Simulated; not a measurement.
# CH6AlNO2: what the fields show

Input file:

```
crystal:
  periodic: [false, false, false]
  atoms:
    - {symbol: Al, position_ang: [1.250372, -0.323216, 1.018286]}
    - {symbol: N, position_ang: [0.244237, 0.441139, -0.556566]}
    - {symbol: C, position_ang: [-1.225687, 0.475640, -0.484543]}
    - {symbol: O, position_ang: [1.980724, 0.988460, 1.602969]}
    - {symbol: H, position_ang: [0.641081, 1.371623, -0.405070]}
    - {symbol: O, position_ang: [0.903730, -1.977515, 1.138166]}
    - {symbol: H, position_ang: [0.548002, 0.125963, -1.472878]}
    - {symbol: H, position_ang: [-1.659362, 1.089258, -1.275935]}
    - {symbol: H, position_ang: [-1.518777, 0.888666, 0.480730]}
    - {symbol: H, position_ang: [-1.619086, -0.537725, -0.560876]}
    - {symbol: H, position_ang: [0.454766, -2.542195, 0.515714]}
basis:
  gaussian: {orbitals: def2-TZVPP}
hamiltonian: {xc: pbe0, dispersion: d4}
output: {orbitals: {seedname: orbitals}}
```

Run with:

```sh
dft run in.yaml --threads 4 --pin off --events-out ev --progress --plain --max-ram 9574MiB
```

The product side of a reaction path; geometry: PBE0-D4/def2-TZVP.

These are results of RKS PBE0-D4/def2-TZVPP, not measurements.

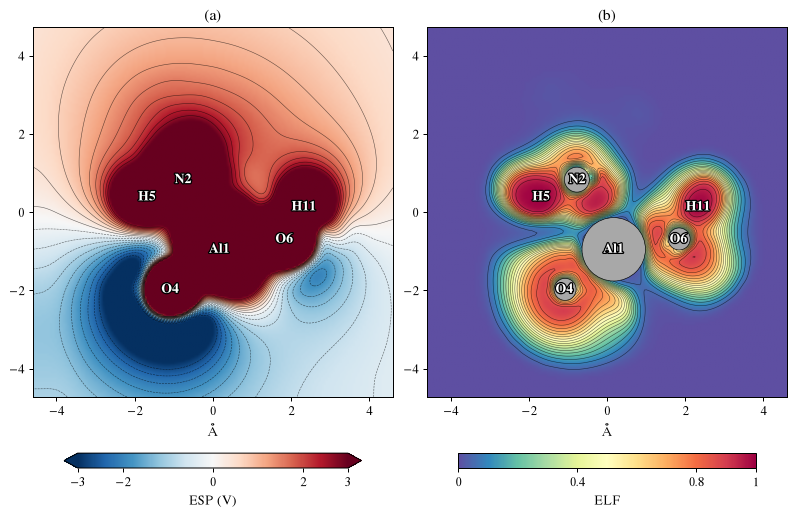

Figure 1. (a) molecular electrostatic potential; (b) electron localisation function on the plane of atoms O4, Al1 and O6. Grey discs cover the atomic cores in the ELF map.

Q: Interpret the plot.

A: Atoms in the plane: Al, N, O and H.
Al–O (1.61 Å): the ELF peaks at about 0.85 in the valence shell of O, 0.6 Å from its nucleus, and is about 0.45 at the midpoint.
Al–N (2.02 Å): the ELF peaks at about 0.95 in the valence shell of N, 0.7 Å from its nucleus, and is about 0.75 at the midpoint.
O–H (0.95 Å): the ELF climbs to about 1 towards the hydrogen, as it does in any bond to H; a covalent bond by its length.
Al–O (1.69 Å): the ELF peaks at about 0.85 in the valence shell of O, 0.6 Å from its nucleus, and is about 0.45 at the midpoint.
N–H (1.02 Å): the ELF climbs to about 1 towards the hydrogen; an ordinary covalent bond to hydrogen.
The ELF also peaks beside O4 and O6, away from the bonds: lone-pair regions.
In this plane, outside the dense part of the molecule, the potential is most negative (−4.4 V) near O4.

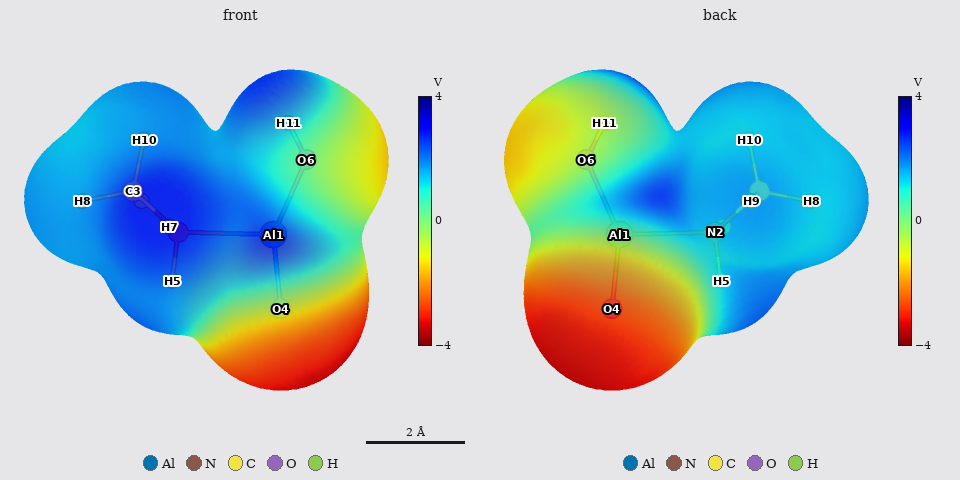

Figure 2. The electrostatic potential painted on the density surface at 0.002 e/bohr³, seen from the front and from behind; the colour scale runs from red (negative) to blue (positive).

Q: Which sites attract a positive test charge, and which a negative one?

A: A positive charge is drawn to the negative regions and a negative charge to the positive ones. The most negative region (about −3.5 V) lies over O4, the most positive (about +3.1 V) over H7. O4 is a likely acceptor of a hydrogen bond.

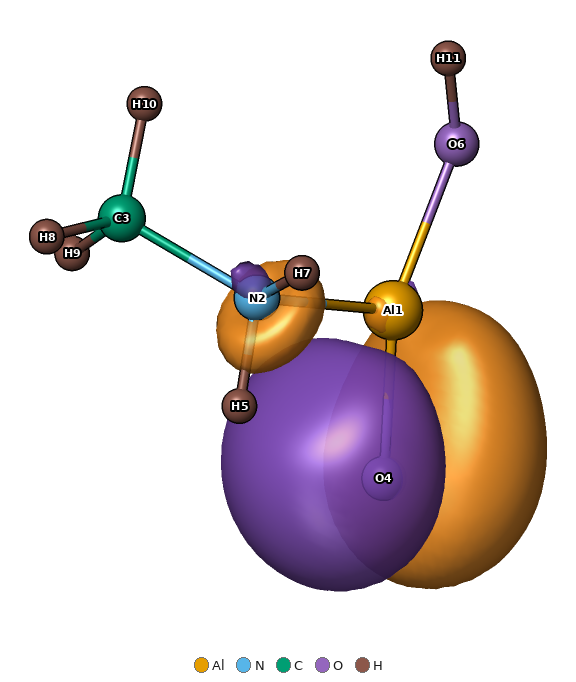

Figure 3. The HOMO at ±0.1 Å⁻³ᐟ² (orange and purple are the two phases), seen at a tilt.

Q: Describe this orbital and give its energy.

A: By Hirshfeld shares it lies mainly on O4 (about 80 %); largely a lone pair of O4. Its energy is −5.96 eV.

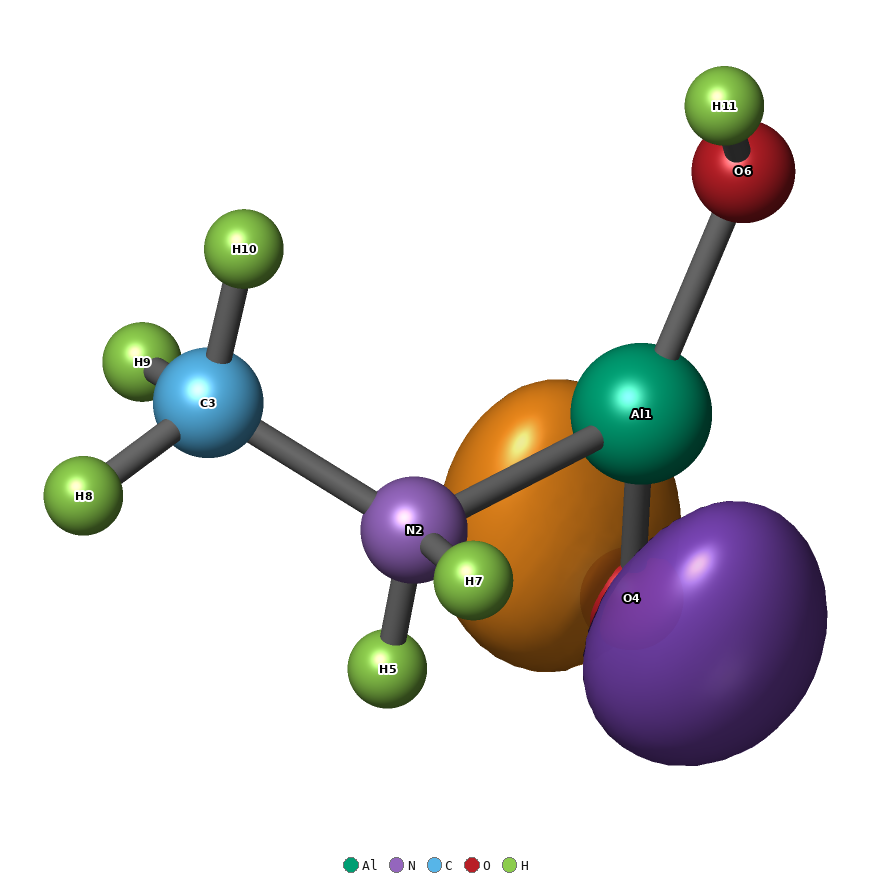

Figure 4. The HOMO−1 at ±0.2 Å⁻³ᐟ² (orange and purple are the two phases), seen at a tilt.

Q: Where does this orbital lie, and at what energy?

A: It lies mainly on O4 (about 75 %) and Al1 (about 20 %). Its energy is −6.11 eV.

Time and hardware: the PBE0-D4/def2-TZVPP run behind this (11 atoms in its input) took 2.8 s (wall time) on 4 threads of Arm Neoverse V1. The host was shared, so the time is rough. The program was a development build.
